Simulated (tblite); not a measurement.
# doublet C2H3Ga+ at 3 levels

Wanted: a comparison of 3 runs (GFN1-xTB, GFN2-xTB, IPEA1-xTB) of doublet C2H3Ga+. 

The calculation is run with tblite 0.8.0.

### Step 1. The system as given

The species is C2H3Ga+ (6 atoms), meant as a doublet with charge +1. As SMILES of the parent species, `[H][Ga]([H])[C]#C`. The shape comes from GFN2-xTB, which is rough for such elements, and wasn't checked as a minimum. That shape belongs to the parent species and isn't relaxed for this state.

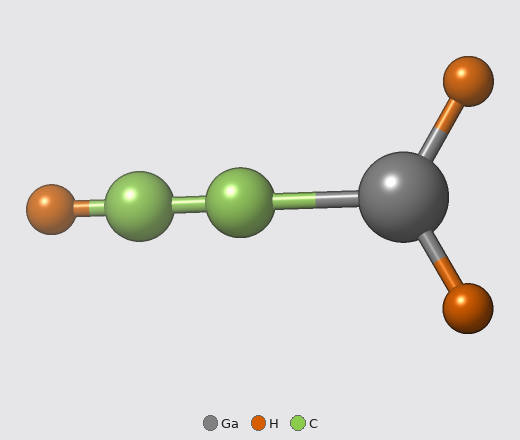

Viewed from a chosen angle; gallium grey, hydrogen orange, carbon green.

### Step 2. Energy and gradient at GFN1-xTB (run 1)

Input file start.xyz:

```xyz
6

Ga     0.648460     1.123830     0.008900
H      2.211340     1.114420     0.052100
H     -0.135660     2.476250    -0.026460
C     -0.330260    -0.567480    -0.002800
C     -0.933440    -1.616050    -0.011900
H     -1.460440    -2.530970    -0.019850
```

Input file script.py:

```python
import json
import numpy as np
from ase.io import read
from tblite.ase import TBLite
from ase.units import kJ, mol as mol_
from ase.units import Debye

system = read("start.xyz")
start = system.get_positions()

system.calc = TBLite(
    method="GFN1-xTB",
    charge=1,
    multiplicity=2,
    accuracy=0.1,
    spin_polarization=1.0,
    verbosity=0,
)
print(f"Potential energy: {system.get_potential_energy() / (kJ / mol_):.6f} kJ/mol")
print(f"Dipole: {np.linalg.norm(system.get_dipole_moment()) / Debye:.4f} D")
for a, q in zip(system, system.get_charges()):
    print(f"{a.symbol}{a.index + 1} {q:+.4f}")
print("Forces (eV/angstrom):")
for a, F in zip(system, system.get_forces()):
    print(f"{a.symbol:<2} {F[0]:11.6f} {F[1]:11.6f} {F[2]:11.6f}")
json.dump(dict(energy=system.get_potential_energy(), forces=system.get_forces().tolist(), dipole=system.get_dipole_moment().tolist(), charges=system.get_charges().tolist(),
               symbols=system.get_chemical_symbols(), start=start.tolist(), final=system.positions.tolist()), open("results.json", "w"))
```

Command:

```sh
$ python script.py
```

The log of the run:

```text
Potential energy: -17158.510079 kJ/mol
Dipole: 3.7550 D
Ga1 +0.6252
H2 +0.0910
H3 +0.0908
C4 -0.0555
C5 +0.1165
H6 +0.1320
Forces (eV/angstrom):
Ga   -0.146061   -0.244213   -0.001973
H    -0.127670    0.170550   -0.004910
H     0.213072   -0.029699    0.006521
C     0.935554    1.621083    0.013130
C    -0.639628   -1.109221   -0.009899
H    -0.235267   -0.408499   -0.002870
```

Wall time 1.3 s (1 thread of Intel Xeon at 2.70GHz, shared host).

### Step 3. Energy and gradient at GFN2-xTB (run 2)

Input file calc.py:

```python
"""GFN2-xTB energy and gradient with ASE"""
import json
import numpy as np
from ase import Atoms
from ase.units import Bohr
from tblite.ase import TBLite
from ase.units import Debye

mol = Atoms(["Ga", "H", "H", "C", "C", "H"], positions=Bohr * np.array([
    [1.225412, 2.123731, 0.016819],
    [4.178827, 2.105949, 0.098455],
    [-0.256360, 4.679434, -0.050002],
    [-0.624101, -1.072382, -0.005291],
    [-1.763946, -3.053892, -0.022488],
    [-2.759832, -4.782840, -0.037511],
]))
start = mol.get_positions()

mol.calc = TBLite(
    method="GFN2-xTB",
    charge=1,
    multiplicity=2,
    accuracy=0.1,
    spin_polarization=1.0,
    verbosity=0,
)
print(f"Energy: {mol.get_potential_energy():.6f} eV")
print(f"Dipole: {np.linalg.norm(mol.get_dipole_moment()) / Debye:.4f} D")
for a, q in zip(mol, mol.get_charges()):
    print(f"{a.symbol}{a.index + 1} {q:+.4f}")
print("Forces (eV/angstrom):")
for a, F in zip(mol, mol.get_forces()):
    print(f"{a.symbol:<2} {F[0]:11.6f} {F[1]:11.6f} {F[2]:11.6f}")
json.dump(dict(energy=mol.get_potential_energy(), forces=mol.get_forces().tolist(), dipole=mol.get_dipole_moment().tolist(), charges=mol.get_charges().tolist(),
               symbols=mol.get_chemical_symbols(), start=start.tolist(), final=mol.positions.tolist()), open("results.json", "w"))
```

Command:

```sh
$ python calc.py
```

The log of the run:

```text
Energy: -173.019207 eV
Dipole: 4.2310 D
Ga1 +0.4584
H2 +0.1671
H3 +0.1671
C4 -0.0309
C5 +0.0377
H6 +0.2007
Forces (eV/angstrom):
Ga   -0.280321   -0.477530   -0.003111
H     0.571762    0.055764    0.015544
H    -0.234326    0.521403   -0.011417
C     0.176932    0.304723    0.001853
C    -0.091888   -0.157565   -0.001078
H    -0.142158   -0.246795   -0.001791
```

Wall time 0.42 s (1 thread of Intel Xeon at 2.70GHz, shared host).

### Step 4. Energy and forces at IPEA1-xTB (run 3)

Input file geom.xyz:

```xyz
6
start geometry
Ga     0.648460     1.123830     0.008900
H      2.211340     1.114420     0.052100
H     -0.135660     2.476250    -0.026460
C     -0.330260    -0.567480    -0.002800
C     -0.933440    -1.616050    -0.011900
H     -1.460440    -2.530970    -0.019850
```

Input file run.py:

```python
import json
import numpy as np
from tblite.interface import Calculator
from tblite.interface import symbols_to_numbers

symbols = list(map(str, np.loadtxt("geom.xyz", skiprows=2, usecols=0, dtype=str, ndmin=1)))
numbers = np.array(symbols_to_numbers(symbols))
positions = np.loadtxt("geom.xyz", skiprows=2, usecols=(1, 2, 3), ndmin=2) / 0.5291772

xtb = Calculator("IPEA1-xTB", numbers, positions, charge=1, uhf=1)
xtb.set("accuracy", 0.1)
xtb.add("spin-polarization", 1.0)
result = xtb.singlepoint()

print(f"Energy: {result.get('energy'):.8f} Eh")
eps = np.atleast_2d(result.get("orbital-energies")) * 27.211386
occ = np.atleast_2d(result.get("orbital-occupations"))
filled = occ.sum(axis=0) if eps.shape[0] == 1 else occ[0]
homo = np.nonzero(filled > 0.5)[0].max()
print("  MO   occupation   energy/eV")
for i in range(max(0, homo - 4), min(eps.shape[1], homo + 5)):
    print(f"{i + 1:4d} {filled[i]:10.4f} {eps[0, i]:12.4f}")
mu = result.get("dipole") * 2.541746
print(f"Dipole moment: {np.linalg.norm(mu):.4f} D, components " + " ".join(f"{c:.4f}" for c in mu))
q = result.get("charges")
g = result.get("gradient")
print("atom     charge      dE/dx        dE/dy        dE/dz   (Eh/bohr)")
for i, s in enumerate(symbols):
    print(f"{s:<2}{i + 1:<3} {q[i]:9.4f} {g[i, 0]:12.7f} {g[i, 1]:12.7f} {g[i, 2]:12.7f}")
print(f"gradient norm {np.linalg.norm(g):.6f} Eh/bohr")
out = {k: np.asarray(result.get(k)).tolist() for k in ("energy", "gradient", "charges", "dipole", "orbital-energies", "orbital-occupations")}
out.update(symbols=symbols, positions=(positions * 0.529177210903).tolist())
json.dump(out, open("results.json", "w"))
```

Command:

```sh
$ python run.py
```

The log of the run:

```text
------------------------------------------------------------
  cycle        total energy    energy error   density error
------------------------------------------------------------
      1     -7.117547604370  -7.3196837E+00   3.7163016E-01
      2     -7.086418930429   3.1128674E-02   2.2701150E-01
      3     -7.171572152720  -8.5153222E-02   2.0231127E-01
      4     -7.260399569671  -8.8827417E-02   5.0661117E-02
      5     -7.267645618360  -7.2460487E-03   2.6623078E-02
      6     -7.271146417895  -3.5007995E-03   1.2684465E-02
      7     -7.271266063510  -1.1964561E-04   1.0105429E-02
      8     -7.271589504635  -3.2344113E-04   1.9621472E-03
      9     -7.271599940097  -1.0435461E-05   4.9012505E-04
     10     -7.271600182561  -2.4246393E-07   4.5150015E-04
     11     -7.271600679152  -4.9659087E-07   2.0519842E-04
     12     -7.271600770552  -9.1400215E-08   1.1757929E-04
     13     -7.271600813566  -4.3014125E-08   2.5634907E-05
     14     -7.271600815646  -2.0805313E-09   2.4399824E-06
     15     -7.271600815653  -6.5423222E-12   8.3996921E-07
------------------------------------------------------------

 total:                                   0.012 sec
Energy: -7.27160082 Eh
  MO   occupation   energy/eV
   3     1.0000     -22.2494
   4     1.0000     -19.0986
   5     1.0000     -19.0811
   6     1.0000     -18.6706
   7     1.0000     -18.2963
   8     0.0000     -12.1216
   9     0.0000     -11.0193
  10     0.0000     -10.1222
  11     0.0000      -9.9841
Dipole moment: 2.5439 D, components 1.2749 2.2013 0.0162
atom     charge      dE/dx        dE/dy        dE/dz   (Eh/bohr)
Ga1      0.3707   -0.0028520   -0.0051229   -0.0000200
H 2      0.1528    0.0076284   -0.0023158    0.0002243
H 3      0.1528   -0.0058370    0.0055712   -0.0002272
C 4      0.0390   -0.0231555   -0.0401309   -0.0003276
C 5      0.0940    0.0188744    0.0327174    0.0002859
H 6      0.1907    0.0053417    0.0092810    0.0000647
gradient norm 0.062059 Eh/bohr
```

It took 0.39 s on 1 thread of Intel Xeon at 2.70GHz, shared host.

### Step 5. All runs side by side

| run | level | energy (Eh) | largest force (eV/Å) | wall time |
| --- | --- | --- | --- | --- |
| 1 | GFN1-xTB | -6.535331 | 1.872 | 1.3 s |
| 2 | GFN2-xTB | -6.358339 | 0.575 | 0.42 s |
| 3 | IPEA1-xTB | -7.271601 | 2.383 | 0.39 s |

### Step 6. Results

| quantity | value |
| --- | --- |
| run 3: total energy | -7.27160 Eh |
| run 3: HOMO energy (α spin) | -18.30 eV |
| run 3: LUMO energy (α spin) | -12.12 eV |
| run 3: largest force on an atom | 2.383 eV/Å |

All runs together took 2.1 s, the longest 1.3 s.
